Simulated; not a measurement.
**LiC2: one candidate structure**

Aim: relax LiC2 from this start, anti-Li2Pt type (P6/mmm, No. 191), and see where it ends.

Program: an electronic-structure code. Level of theory: DFT PBE, scalar-relativistic, plane waves, PAW. These are calculated values, not measurements.

3 further runs of the same task are left out: 3 set aside as unsound or not needed.

### Step 1. The system as given

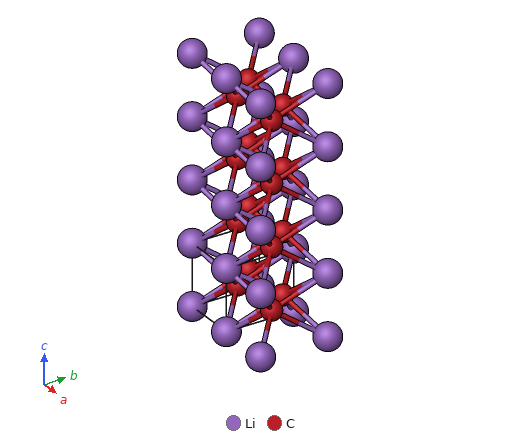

The starting structure, seen slightly off an axis (lithium purple, carbon red). 2×1×4 cells are drawn. Atoms on the faces are drawn again on the opposite ones.

As a file:

```
Li C
1.0
     3.68557    0.00000    0.00000
    -1.84278    3.19179    0.00000
     0.00000    0.00000    2.34288
Li C
1 2
Direct
  0.00000 0.00000 0.00000
  0.33333 0.66667 0.50000
  0.66667 0.33333 0.50000
```

This is candidate A: anti-Li2Pt type (P6/mmm, No. 191).

### Step 2. Probe: one point at the start (candidate A)

File input.yaml:

```yaml
crystal:
  lattice:
    - [3.685566028, 0.0, 0.0]
    - [-1.842783014, 3.1917938077, 0.0]
    - [0.0, 0.0, 2.3428794971]
  atoms:
    - { symbol: Li, position: [0.0, 0.0, 0.0] }
    - { symbol: C, position: [0.3333333333, 0.6666666667, 0.5] }
    - { symbol: C, position: [0.6666666667, 0.3333333333, 0.5] }
basis:
  ecutwfc: 420
kpoints:
  mp_grid: { grid: [6, 6, 8] }
hamiltonian:
  xc: pbe
scf:
  occupations: { method: gaussian, width: 0.1 }
  lower_state_search: "off"
output:
  forces: true
  stress: true
  eigenvalues: true
```

Started as:

```bash
dft run input.yaml --threads 1 --pin off --max-ram 2560MiB --backend cpu --events-out ev --progress --plain --runs-dir out
```

Output, cut to the lines that bear on the results:

```text
[...]
SCF converged after 6 iterations
Free energy (F): -700.122264 eV
[...]
E sigma→0 (E₀):  -700.119789 eV
Entropy (-TS):   -0.004951 eV (-1.650 meV/atom)
Fermi energy:    5.932473 eV
[...]
--- Forces (eV/Å), atoms counted from 1 ---
  atom   1  Li    -0.00000000     0.00000000     0.00000000
  atom   2  C      0.00000000     0.00000000     0.00000000
  atom   3  C      0.00000000    -0.00000000     0.00000000
[...]
--- Stress (GPa, compression-positive) ---
      -31.707304       0.000000       0.000000
        0.000000     -31.707304       0.000000
        0.000000       0.000000     -19.246921
  P = ⅓ Tr σ = -27.5538 GPa (-275.538 kbar)
--- Band table (eV; the first three rows and the last of 35) ---
  k-point 0: bands = ["-39.8463", "-8.1469", "0.3365", "2.6265", "2.6265", "6.3867", "6.3867", "9.5136", "12.4887", "14.9650"]
[...]
```

Run time: 1.3 s. Hardware: 1 thread of Arm Neoverse V1, shared host; peak memory 0.26 GiB.

Read-out: pressure -27.6 GPa, largest force 0.00 eV/Å, gap on this mesh none (metal). With stress or forces this large, a rough relaxation on a coarse mesh goes ahead of the careful one.

### Step 3. A loose first relaxation (candidate A)

Edit input.yaml of step 2 so:

```diff
@@ -22 +22,6 @@
   eigenvalues: true
+relax:
+  adjacent_minimum: "off"
+  f_tol: 0.04
+  max_steps: 70
+  cell: { stress_tol: 0.4 }
```

Started as:

```bash
dft run input.yaml --threads 1 --pin off --max-ram 2560MiB --backend cpu --events-out ev --progress --plain --runs-dir out
```

Output:

```text
Warning: RAYON_NUM_THREADS=1 ignored (pool sized by the plan → 1); use --threads N
Engine: dft, aarch64-unknown-linux-gnu
Pseudopotentials: kind: paw
Pseudopotential: Li, paw, valence charge 3, recommended cutoff 420 eV (normal), Li.paw
Pseudopotential: C, paw, valence charge 4, recommended cutoff 420 eV (normal), C.paw
Functional definition: PBE
  parameter kappa = 0.804
  parameter beta = 0.06672455060314922
  exchange = pbe_x(kappa = kappa, mu = beta*pi^2/3)
  correlation = pbe_c(beta = beta)
Crystal: 3 atoms, lattice volume = 27.561 Å³
Basis set: ecut = 420 eV, 535 PW (Γ), exchange–correlation on 50×50×32 points (8 copies of the dense FFT grid, shifted against one another)
Bands: 10, of which v1, the nominal top of the filled ones, is band 6 counted from 1 (5 counted from 0)
Symmetry: 24 space group operations
Space group: P6/mmm (ITA 191), of the structure as read, at distance tolerance 3.0e-5 Å
k-points: 35 of 288
Non-local potential: Li, projectors of the file, l = 0: 3, l = 1: 2, l = 2: 1
Non-local potential: C, projectors of the file, l = 0: 2, l = 1: 2, l = 2: 1
PAW form: soft (Blöchl's): semilocal exchange-correlation on the pseudo side does not see the compensation charge
PAW one-centre angular grid: Li, 110 points (default); XC on 64 Gauss nodes
PAW one-centre angular grid: C, 110 points (default); XC on 64 Gauss nodes
Initial density: superposition of atomic densities (neutral atoms: chi_scale 0, normalization atom), corrected by the library's trained network
Initial wavefunctions: pseudopotential atomic-orbital guess
Functional: x = pbe(κ = 0.804, μ = 0.2195149727645171), c = pbe(β = 0.06672455060314922)
SCF iter   1: F=—  HF=-700.126435 eV  |F-HF|=—  |Δ(HF+E_count)|=         —  Δρ=6.72e-3  dr2=1.21e-2  ethr=1.77e-3  ⟨swp⟩=4.4  Hψ=1941  notcnv=0
preconditioner: auto → none  [metal: Δε(μ)=0.043 eV  Ē_g=10.386 eV  σ=0.100 eV  W_gap=0.23  n_scr=6 (ndim 8)  ℏωp=21.2 eV  f_vac=0.000  D(μ)=0.94/eV (n_scr^D=6)  sad-step TF]
SCF iter   2: F=—  HF=-700.123723 eV  |F-HF|=—  |Δ(HF+E_count)|=   2.71e-3  Δρ=3.79e-3  dr2=4.76e-3  ethr=1.10e-4  ⟨swp⟩=1.0  Hψ=630  notcnv=0
SCF iter   3: F=—  HF=-700.122214 eV  |F-HF|=—  |Δ(HF+E_count)|=   1.51e-3  Δρ=5.26e-4  dr2=6.50e-5  ethr=4.33e-5  ⟨swp⟩=2.3  Hψ=486  notcnv=0
SCF iter   4: F=—  HF=-700.122267 eV  |F-HF|=—  |Δ(HF+E_count)|=   5.32e-5  Δρ=1.44e-4  dr2=6.32e-6  ethr=5.91e-7  ⟨swp⟩=2.2  Hψ=486  notcnv=0
SCF iter   5: F=—  HF=-700.122265 eV  |F-HF|=—  |Δ(HF+E_count)|=   2.26e-6  Δρ=3.09e-5  dr2=3.01e-7  ethr=5.75e-8  ⟨swp⟩=2.6  Hψ=480  notcnv=0
SCF iter   6: F=-700.122264 eV  HF=-700.122264 eV  |F-HF|=2.66e-10  |Δ(HF+E_count)|=   1.00e-7  Δρ=1.46e-6  dr2=2.95e-10  ethr=9.09e-10  ⟨swp⟩=5.1  Hψ=1219  notcnv=0
SCF 1 converged in 6 iterations: F = -700.122264 eV  dr2 = 2.95e-10
relax step   1: F+E_penalty+E_count = -700.12226449 eV  Δ(F+E_penalty+E_count) = +0.000e0 eV  max|allowed force component| = 3.454e-16 eV/Å  Δτ_max = 0.0000 Å  P = -27.554 GPa  Ω = 27.561 Å³  (6 SCF iters, dr2 threshold 1.00e-7 eV, accepted)
Crystal: 3 atoms, lattice volume = 24.170 Å³
Basis set: ecut = 420 eV, 457 PW (Γ), exchange–correlation on 50×50×32 points (8 copies of the dense FFT grid, shifted against one another)
Initial density: handed on by an earlier stage of this run
Initial wavefunctions: those handed on with the density
iter 1 solved again at ethr=5.41e-5 eV; its pass at ethr=3.10e-3 eV (dr2=5.95e-3 eV) is discarded
SCF iter   1: F=—  HF=-700.722709 eV  |F-HF|=—  |Δ(HF+E_count)|=         —  Δρ=6.16e-3  dr2=5.92e-3  ethr=5.41e-5  ⟨swp⟩=1.0  Hψ=2475  notcnv=0
preconditioner: auto → none  [insulator: Δε(μ)=0.126 eV  Ē_g=11.428 eV  σ=0.100 eV  W_gap=0.53  n_scr=6 (ndim 8)  ℏωp=22.7 eV  f_vac=0.000  D(μ)=0.32/eV (n_scr^D=0)  ε∞_Penn≈4.9]
SCF iter   2: F=—  HF=-700.721102 eV  |F-HF|=—  |Δ(HF+E_count)|=   1.61e-3  Δρ=2.75e-3  dr2=1.04e-3  ethr=5.38e-5  ⟨swp⟩=1.1  Hψ=373  notcnv=0
SCF iter   3: F=—  HF=-700.720966 eV  |F-HF|=—  |Δ(HF+E_count)|=   1.37e-4  Δρ=2.61e-4  dr2=6.36e-6  ethr=9.42e-6  ⟨swp⟩=2.4  Hψ=528  notcnv=0
SCF iter   4: F=—  HF=-700.721011 eV  |F-HF|=—  |Δ(HF+E_count)|=   4.57e-5  Δρ=1.45e-5  dr2=4.99e-8  ethr=5.78e-8  ⟨swp⟩=2.7  Hψ=534  notcnv=0
iter 5 did not close the SCF: its close was put off for the readings that it lacked (scf_convergence_deferred on its scf_iter line)
SCF iter   5: F=-700.721011 eV  HF=-700.721011 eV  |F-HF|=2.95e-10  |Δ(HF+E_count)|=   1.65e-8  Δρ=2.47e-6  dr2=9.21e-10  ethr=4.54e-10  ⟨swp⟩=2.0  Hψ=491  notcnv=0
SCF iter   6: F=-700.721011 eV  HF=-700.721011 eV  |F-HF|=1.25e-12  |Δ(HF+E_count)|=  1.61e-10  Δρ=2.56e-7  dr2=1.08e-11  ethr=8.37e-12  ⟨swp⟩=1.0  Hψ=976  notcnv=0
SCF 2 converged in 6 iterations: F = -700.721011 eV  dr2 = 1.08e-11
relax step   2: F+E_penalty+E_count = -700.72101147 eV  Δ(F+E_penalty+E_count) = -5.987e-1 eV  max|allowed force component| = 5.921e-16 eV/Å  Δτ_max = 0.0000 Å  P = -24.479 GPa  Ω = 24.170 Å³  energy of the carried Pulay correction = +7.831e-3 eV  (6 SCF iters, dr2 threshold 3.00e-7 eV, accepted)
Crystal: 3 atoms, lattice volume = 21.304 Å³
Basis set: ecut = 420 eV, 439 PW (Γ), exchange–correlation on 50×50×32 points (8 copies of the dense FFT grid, shifted against one another)
iter 1 solved again at ethr=9.80e-5 eV; its pass at ethr=3.10e-3 eV (dr2=1.08e-2 eV) is discarded
SCF iter   1: F=—  HF=-701.132147 eV  |F-HF|=—  |Δ(HF+E_count)|=         —  Δρ=7.43e-3  dr2=1.08e-2  ethr=9.80e-5  ⟨swp⟩=1.0  Hψ=2535  notcnv=0
preconditioner: auto → none  [insulator: Δε(μ)=0.162 eV  Ē_g=12.604 eV  σ=0.100 eV  W_gap=0.74  n_scr=6 (ndim 8)  ℏωp=24.1 eV  f_vac=0.000  D(μ)=1.18/eV (n_scr^D=8)  ε∞_Penn≈4.7]
SCF iter   2: F=—  HF=-701.128713 eV  |F-HF|=—  |Δ(HF+E_count)|=   3.43e-3  Δρ=3.13e-3  dr2=1.86e-3  ethr=9.80e-5  ⟨swp⟩=1.6  Hψ=441  notcnv=0
SCF iter   3: F=—  HF=-701.128218 eV  |F-HF|=—  |Δ(HF+E_count)|=   4.95e-4  Δρ=2.81e-4  dr2=7.00e-6  ethr=1.69e-5  ⟨swp⟩=2.6  Hψ=518  notcnv=0
SCF iter   4: F=—  HF=-701.128249 eV  |F-HF|=—  |Δ(HF+E_count)|=   3.10e-5  Δρ=1.20e-5  dr2=1.84e-8  ethr=6.36e-8  ⟨swp⟩=2.6  Hψ=526  notcnv=0
iter 5 did not close the SCF: its close was put off for the readings that it lacked (scf_convergence_deferred on its scf_iter line)
SCF iter   5: F=-701.128249 eV  HF=-701.128249 eV  |F-HF|=5.59e-11  |Δ(HF+E_count)|=   1.51e-9  Δρ=1.82e-6  dr2=2.83e-10  ethr=1.67e-10  ⟨swp⟩=2.4  Hψ=527  notcnv=0
SCF iter   6: F=-701.128249 eV  HF=-701.128249 eV  |F-HF|=1.25e-12  |Δ(HF+E_count)|=  6.59e-11  Δρ=1.63e-7  dr2=2.75e-12  ethr=2.57e-12  ⟨swp⟩=1.0  Hψ=1023  notcnv=0
SCF 3 converged in 6 iterations: F = -701.128249 eV  dr2 = 2.75e-12
relax step   3: F+E_penalty+E_count = -701.12824916 eV  Δ(F+E_penalty+E_count) = -4.072e-1 eV  max|allowed force component| = 5.921e-16 eV/Å  Δτ_max = 0.0000 Å  P = -16.048 GPa  Ω = 21.304 Å³  energy of the carried Pulay correction = +1.528e-2 eV  (6 SCF iters, dr2 threshold 3.00e-7 eV, accepted)
[... from here on, the SCF cycles and remarks between the steps are left out ...]
relax step   4: F+E_penalty+E_count = -701.30168797 eV  Δ(F+E_penalty+E_count) = -1.734e-1 eV  max|allowed force component| = 2.961e-16 eV/Å  Δτ_max = 0.0000 Å  P = +2.365 GPa  Ω = 18.203 Å³  energy of the carried Pulay correction = +2.446e-2 eV  (6 SCF iters, dr2 threshold 3.00e-7 eV, accepted)
relax step   5: F+E_penalty+E_count = -701.34442518 eV  Δ(F+E_penalty+E_count) = -4.274e-2 eV  max|allowed force component| = 2.961e-16 eV/Å  Δτ_max = 0.0000 Å  P = +2.487 GPa  Ω = 18.151 Å³  energy of the carried Pulay correction = +2.454e-2 eV  (6 SCF iters, dr2 threshold 3.00e-7 eV, accepted)
relax step   6: F+E_penalty+E_count = -701.61831343 eV  Δ(F+E_penalty+E_count) = -2.739e-1 eV  max|allowed force component| = 3.269e-16 eV/Å  Δτ_max = 0.0000 Å  P = -0.491 GPa  Ω = 18.234 Å³  energy of the carried Pulay correction = +2.412e-2 eV  (6 SCF iters, dr2 threshold 3.00e-7 eV, accepted)
relax step   7: F+E_penalty+E_count = -702.55889988 eV  Δ(F+E_penalty+E_count) = -9.406e-1 eV  max|allowed force component| = 1.542e-17 eV/Å  Δτ_max = 0.0000 Å  P = -1.392 GPa  Ω = 17.516 Å³  energy of the carried Pulay correction = +2.624e-2 eV  (6 SCF iters, dr2 threshold 3.00e-7 eV, accepted)
relax step   8: F+E_penalty+E_count = -703.70823569 eV  Δ(F+E_penalty+E_count) = -1.149e0 eV  max|allowed force component| = 2.961e-16 eV/Å  Δτ_max = 0.0000 Å  P = +7.276 GPa  Ω = 16.693 Å³  energy of the carried Pulay correction = +2.878e-2 eV  (6 SCF iters, dr2 threshold 3.00e-7 eV, accepted)
relax step   9: F+E_penalty+E_count = -704.42897748 eV  Δ(F+E_penalty+E_count) = -7.207e-1 eV  max|allowed force component| = 2.467e-16 eV/Å  Δτ_max = 0.0000 Å  P = +21.533 GPa  Ω = 16.235 Å³  energy of the carried Pulay correction = +3.016e-2 eV  (6 SCF iters, dr2 threshold 3.00e-7 eV, accepted)
relax step  10: F+E_penalty+E_count = -704.86005871 eV  Δ(F+E_penalty+E_count) = -4.311e-1 eV  max|allowed force component| = 2.837e-16 eV/Å  Δτ_max = 0.0000 Å  P = +19.044 GPa  Ω = 16.632 Å³  energy of the carried Pulay correction = +2.866e-2 eV  (5 SCF iters, dr2 threshold 3.00e-7 eV, accepted)
relax step  11: F+E_penalty+E_count = -705.21082676 eV  Δ(F+E_penalty+E_count) = -3.508e-1 eV  max|allowed force component| = 5.921e-16 eV/Å  Δτ_max = 0.0000 Å  P = +22.299 GPa  Ω = 16.797 Å³  energy of the carried Pulay correction = +2.794e-2 eV  (5 SCF iters, dr2 threshold 3.00e-7 eV, accepted)
relax step  12: F+E_penalty+E_count = -705.44070742 eV  Δ(F+E_penalty+E_count) = -2.299e-1 eV  max|allowed force component| = 2.961e-16 eV/Å  Δτ_max = 0.0000 Å  P = +12.355 GPa  Ω = 17.519 Å³  energy of the carried Pulay correction = +2.541e-2 eV  (4 SCF iters, dr2 threshold 3.00e-7 eV, accepted)
relax step  13: F+E_penalty+E_count = -705.59194249 eV  Δ(F+E_penalty+E_count) = -1.512e-1 eV  max|allowed force component| = 2.961e-16 eV/Å  Δτ_max = 0.0000 Å  P = +10.920 GPa  Ω = 17.904 Å³  energy of the carried Pulay correction = +2.401e-2 eV  (4 SCF iters, dr2 threshold 3.00e-7 eV, accepted)
relax step  14: F+E_penalty+E_count = -705.66233233 eV  Δ(F+E_penalty+E_count) = -7.039e-2 eV  max|allowed force component| = 3.207e-16 eV/Å  Δτ_max = 0.0000 Å  P = +1.031 GPa  Ω = 18.726 Å³  energy of the carried Pulay correction = +2.126e-2 eV  (4 SCF iters, dr2 threshold 3.00e-7 eV, accepted)
relax step  15: F+E_penalty+E_count = -705.67140815 eV  Δ(F+E_penalty+E_count) = -9.076e-3 eV  max|allowed force component| = 1.850e-16 eV/Å  Δτ_max = 0.0000 Å  P = -0.815 GPa  Ω = 19.037 Å³  energy of the carried Pulay correction = +2.019e-2 eV  (4 SCF iters, dr2 threshold 3.00e-7 eV, accepted)
relax step  16: F+E_penalty+E_count = -705.67235227 eV  Δ(F+E_penalty+E_count) = -9.441e-4 eV  max|allowed force component| = 7.401e-17 eV/Å  Δτ_max = 0.0000 Å  P = -0.046 GPa  Ω = 18.951 Å³  energy of the carried Pulay correction = +2.048e-2 eV  (3 SCF iters, dr2 threshold 3.00e-7 eV, accepted)
relax step  17: F+E_penalty+E_count = -705.93905394 eV  Δ(F+E_penalty+E_count) = -2.667e-1 eV  max|allowed force component| = 9.869e-17 eV/Å  Δτ_max = 0.0000 Å  P = +7.986 GPa  Ω = 18.951 Å³  stress off target by 2.36e1 GPa  SCF on the basis re-selected at this cell (its energy is not comparable with the rows above)  (6 SCF iters)
relax step  18: F+E_penalty+E_count = -706.00851289 eV  Δ(F+E_penalty+E_count) = -6.946e-2 eV  max|allowed force component| = 2.837e-16 eV/Å  Δτ_max = 0.0000 Å  P = +3.569 GPa  Ω = 19.643 Å³  energy of the carried Pulay correction = -2.586e-3 eV  (4 SCF iters, dr2 threshold 3.00e-7 eV, accepted)
relax step  19: F+E_penalty+E_count = -706.02702778 eV  Δ(F+E_penalty+E_count) = -1.851e-2 eV  max|allowed force component| = 1.110e-16 eV/Å  Δτ_max = 0.0000 Å  P = -0.436 GPa  Ω = 20.355 Å³  energy of the carried Pulay correction = -5.156e-3 eV  (4 SCF iters, dr2 threshold 3.00e-7 eV, accepted)
relax step  20: F+E_penalty+E_count = -706.02725675 eV  Δ(F+E_penalty+E_count) = -2.290e-4 eV  max|allowed force component| = 2.097e-16 eV/Å  Δτ_max = 0.0000 Å  P = -0.043 GPa  Ω = 20.309 Å³  energy of the carried Pulay correction = -4.999e-3 eV  (3 SCF iters, dr2 threshold 3.00e-7 eV, accepted)
relax step  21: F+E_penalty+E_count = -706.03665004 eV  Δ(F+E_penalty+E_count) = -9.393e-3 eV  max|allowed force component| = 2.097e-16 eV/Å  Δτ_max = 0.0000 Å  P = +0.553 GPa  Ω = 20.309 Å³  stress off target by 1.17e0 GPa  SCF on the basis re-selected at this cell (its energy is not comparable with the rows above)  (5 SCF iters)
relax step  22: F+E_penalty+E_count = -706.03664325 eV  Δ(F+E_penalty+E_count) = +6.795e-6 eV  max|allowed force component| = 4.811e-16 eV/Å  Δτ_max = 0.0000 Å  P = +0.038 GPa  Ω = 20.398 Å³  energy of the carried Pulay correction = -3.253e-4 eV  (3 SCF iters, dr2 threshold 3.00e-7 eV, accepted)
iter 1 solved again at ethr=5.58e-8 eV; its pass at ethr=3.10e-3 eV (dr2=6.13e-6 eV) is discarded
SCF iter   1: F=—  HF=-706.036916 eV  |F-HF|=—  |Δ(HF+E_count)|=         —  Δρ=5.54e-5  dr2=2.39e-7  ethr=5.58e-8  ⟨swp⟩=3.0  Hψ=2912  notcnv=0
preconditioner: auto → none  [insulator: Δε(μ)=0.159 eV  Ē_g=16.714 eV  σ=0.100 eV  W_gap=0.72  n_scr=2 (ndim 8)  ℏωp=24.7 eV  f_vac=0.000  D(μ)=0.43/eV (n_scr^D=2)  ε∞_Penn≈3.2]
SCF iter   2: F=—  HF=-706.036936 eV  |F-HF|=—  |Δ(HF+E_count)|=   2.06e-5  Δρ=2.73e-5  dr2=5.54e-8  ethr=2.17e-9  ⟨swp⟩=2.6  Hψ=517  notcnv=0
SCF iter   3: F=-706.036936 eV  HF=-706.036936 eV  |F-HF|=2.92e-10  |Δ(HF+E_count)|=   2.28e-8  Δρ=1.41e-6  dr2=1.33e-10  ethr=1.75e-11  ⟨swp⟩=3.1  Hψ=1341  notcnv=0
SCF 23 converged in 3 iterations: F = -706.036936 eV  dr2 = 1.33e-10
relax step  23: F+E_penalty+E_count = -706.03693628 eV  Δ(F+E_penalty+E_count) = -2.930e-4 eV  max|allowed force component| = 5.058e-16 eV/Å  Δτ_max = 0.0000 Å  P = +0.041 GPa  Ω = 20.398 Å³  stress off target by 1.76e-1 GPa  SCF on the basis re-selected at this cell (its energy is not comparable with the rows above)  (3 SCF iters)
basis re-selected at this cell: Δ(F+E_penalty+E_count) = -2.930e-4 eV, ΔP = +0.004 GPa vs the last step (what re-selecting the basis moved, of the pressure what is left beyond the Pulay correction that the steps carried, after the strain that the cell walked since its last selection, with what the two solves' SCF thresholds leave and, on support functions, any second-order correction that the steps lacked; it is no measure of the basis error at this ecutwfc). This SCF's stress stands 1.76e-1 GPa from its target on what of the cell is left free (relax.cell.stress_tol is 4.00e-1 GPa) and its largest allowed force component is 5.06e-16 eV/Å (relax.f_tol is 4.00e-2 eV/Å): within both
SCF converged after 3 iterations
Free energy (F): -706.036936 eV
Harris-Foulkes:  -706.036936 eV  (|F-HF|=2.92e-10)
Internal energy: -706.034768 eV  (E = F + TS)
E sigma→0 (E₀):  -706.035852 eV
Entropy (-TS):   -0.002168 eV (-0.723 meV/atom)
Fermi energy:    12.067540 eV
--- Per-component energies (eV) ---
  E_band       = -61.305689
  E_kinetic    = 207.660851
  E_local      = -284.109632  (includes V_loc(G=0)·N_el)
  E_nonlocal   = 19.572715
  E_hartree    = 78.527910
  E_xc         = -108.518984
  E_vxc        = -135.264750  (∫ρ·V_xc dr)
  E_paw        = -219.612044  (= ΣΔE_a)
  E_vpaw       = -26.220674  (= ΣTr[D̂ρ^β])
  E_aug_tail   = 0.000026  (compensation charges beyond the density's cutoff)
  E_ewald      = -399.555609
  E_smearing   = -0.002168  (= −TS)
  E_closure    = -0.000000  (closes the sum)
  Σ components = -706.036936   (vs F -706.036936, Δ=0.00e0)
--- Forces (eV/Å), atoms counted from 1 ---
  atom   1  Li     0.00000000     0.00000000     0.00000000
  atom   2  C     -0.00000000    -0.00000000     0.00000000
  atom   3  C      0.00000000     0.00000000     0.00000000
  max |Σ_I F_I| component: 3.70e-17 eV/Å
--- Stress (GPa, compression-positive) ---
       -0.026286      -0.000000       0.000000
        0.000000      -0.026286       0.000000
        0.000000       0.000000       0.176010
  P = ⅓ Tr σ = 0.0411 GPa (0.411 kbar)
--- Band table (eV; the first three rows and the last of 35) ---
  k-point 0: bands = ["-36.6134", "-9.4868", "2.1143", "6.3003", "6.3003", "12.1709", "16.1374", "16.1374", "18.3008", "19.1558"]
  k-point 1: bands = ["-36.6128", "-9.4767", "1.9063", "6.3075", "6.3075", "12.7751", "16.1804", "16.1804", "18.3257", "19.1135"]
  k-point 2: bands = ["-36.6115", "-9.4519", "1.4565", "6.3262", "6.3262", "14.3914", "16.2893", "16.2893", "18.3995", "19.0052"]
  k-point 34: bands = ["-36.5221", "-2.9534", "-2.9534", "-0.6607", "6.8653", "6.8653", "18.6763", "21.2498", "21.2498", "21.6207"]
--- Relaxed structure (20 steps of the walk, 20 accepted, 3 SCFs on fresh bases) ---
  F+E_penalty+E_count = -706.03693628 eV   max|allowed force component| = 5.058e-16 eV/Å   (the final SCF, on the basis selected at the relaxed cell)
  cell:  # Å, volume = 20.3979 Å³
    - [2.588440653836827, 0.0, 0.0]
    - [-1.2942203269184136, 2.2416553624110946, 0.0]
    - [0.0, 0.0, 3.515435636888692]
  atoms:
    - { symbol: Li, position: [-2.240123966564832e-34, -1.932767191400607e-34, 0.0] }
    - { symbol: C, position: [0.33333333333333326, 0.6666666666666665, 0.49999999999999994] }
    - { symbol: C, position: [0.6666666666666665, 0.33333333333333326, 0.49999999999999994] }
```

Wall time 20 s (1 thread of Arm Neoverse V1, shared host); peak memory 0.28 GiB.

Relaxation path:

```csv
step,E - E(step 1) (eV/cell),largest force component (eV/Å),pressure (GPa),volume (Å³)
1,0.0000,0.0000,-27.55,27.56
2,-0.5987,0.0000,-24.48,24.17
3,-1.0060,0.0000,-16.05,21.30
4,-1.1794,0.0000,2.36,18.20
5,-1.2222,0.0000,2.49,18.15
6,-1.4960,0.0000,-0.49,18.23
7,-2.4366,0.0000,-1.39,17.52
8,-3.5860,0.0000,7.28,16.69
9,-4.3067,0.0000,21.53,16.23
10,-4.7378,0.0000,19.04,16.63
11,-5.0886,0.0000,22.30,16.80
12,-5.3184,0.0000,12.35,17.52
13,-5.4697,0.0000,10.92,17.90
14,-5.5401,0.0000,1.03,18.73
15,-5.5491,0.0000,-0.81,19.04
16,-5.5501,0.0000,-0.05,18.95
17,-5.8168,0.0000,7.99,18.95
18,-5.8862,0.0000,3.57,19.64
19,-5.9048,0.0000,-0.44,20.35
20,-5.9050,0.0000,-0.04,20.31
21,-5.9144,0.0000,0.55,20.31
22,-5.9144,0.0000,0.04,20.40
23,-5.9147,0.0000,0.04,20.40
```

Step 1 is the start. Steps 17, 21, 23 each repeat the geometry before them on a plane-wave basis chosen anew, so the energy can jump there without any move.

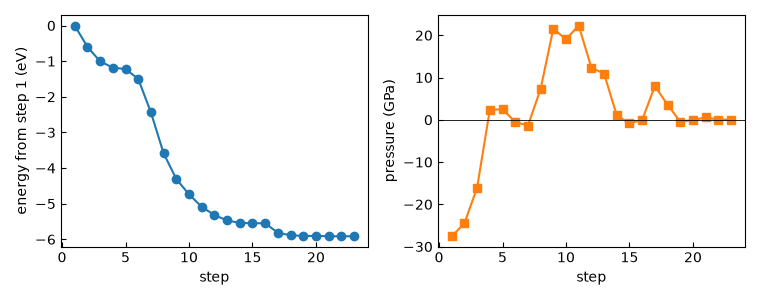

Energy and pressure along the relaxation.

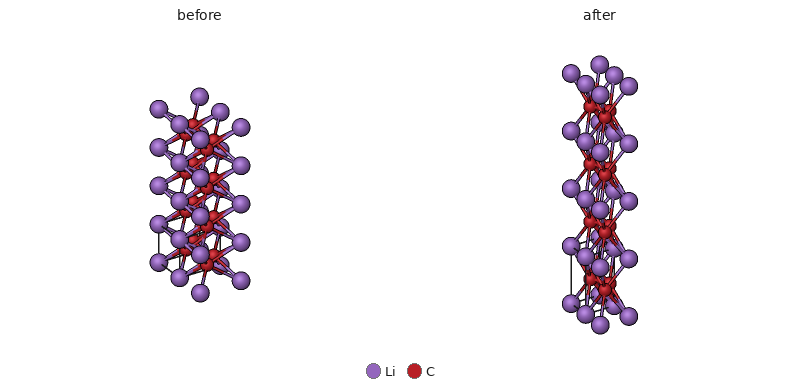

The structure before (left) and after (right) the relaxation, drawn at the same scale.

|  | before | after | change |
| --- | --- | --- | --- |
| a (Å) | 3.686 | 2.588 | -29.8 % |
| b (Å) | 3.686 | 2.588 | -29.8 % |
| c (Å) | 2.343 | 3.515 | +50.0 % |
| volume (Å³/atom) | 9.19 | 6.80 | -26.0 % |
| shortest distance (Å) | 2.128 | 1.494 | -29.8 % |
| space group (0.01 Å) | P6/mmm | P6/mmm | same |

The run keeps the 24 symmetry operations of the start, so it could not have lowered the symmetry.

[end of part 1 of 2]
